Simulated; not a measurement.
# Where La sits on Au(111)

La atoms on one face of an Au(111) slab of five planes, one for each atom of the outermost plane. The atoms were relaxed with PBE. Deeper planes are drawn paler.

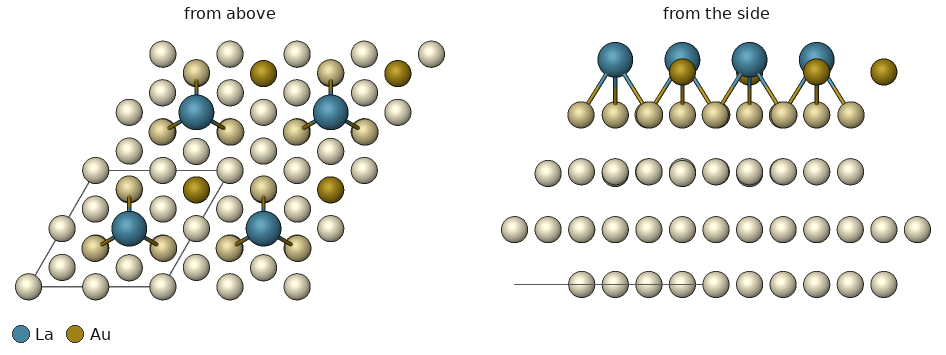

Each La sits in a hollow between three atoms, 0.52 Å above the outermost plane of Au, with La–Au distances of 2.92 Å. No atom of the second plane lies below it, which makes it the fcc hollow. Whether another site would be lower in energy isn't told by this run.

Cost of the run (relaxation of atoms and DOS, PBE, LaAu16, 17 atoms, k-mesh 6×6×1, cutoff 420 eV): 8.9 min of wall time on 4 threads of Arm Neoverse V1, shared host.
